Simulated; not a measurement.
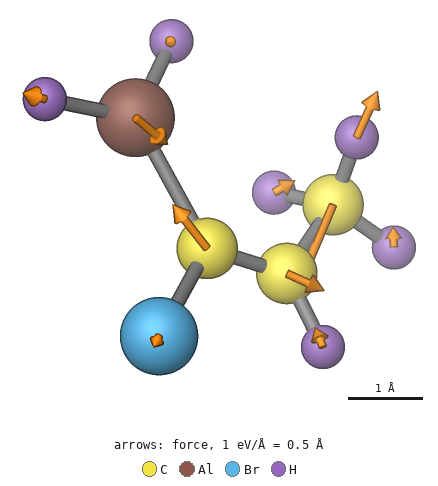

Starting geometry of C3H6AlBr (coarse preliminary run) with the computed forces as orange arrows. The picture is a ball-and-stick view, seen from a free direction.

The start comes from a force field.

The calculation used an electronic-structure code, RKS PBE-D4/def2-SVP. (force threshold 0.03 eV/Å; at most 200 steps)

> Is this structure relaxed? If not, where do the atoms go?

It isn't relaxed: the largest force vector, on a C atom, is 2.86 eV/Å. The final displacements have little in common with the starting forces (cosine between the two patterns 0.03). The largest move after the best rigid fit is that of an H atom, 1.05 Å. Largest moves by element: H 1.05 Å, Al 0.23 Å, C 0.13 Å, Br 0.08 Å. Some distances before and after: Al–H 1.535 → 1.594 Å, Al–C 2.021 → 1.964 Å, C–H 1.066 → 1.112 Å, Br–C 1.911 → 1.941 Å. Bond angles that change, for instance: H–C–H 113.7° → 106.0°, C–C–H 105.2° → 112.9°, C–C–H 106.2° → 110.5°. Among other motions, groups turn about C–C by about 55°. After 19 accepted moves (22 points after the start) the energy has fallen by 0.299 eV. Largest force component: 2 eV/Å at the start, 0.0073 eV/Å at the end. The line search rejected the trial steps at points 9, 12, 18 of the run, counted from 0. The forces were under the threshold at step 5 (counted from 0), but the run went on from there.

Timing: the run behind this (11 atoms in its input) needed 36 s (wall time) on 4 threads of Arm Neoverse V1. Command: `dft run in.yaml --threads 4 --pin off --events-out ev --progress --plain --max-ram 10444MiB`. The host was shared, and the program was a development build.
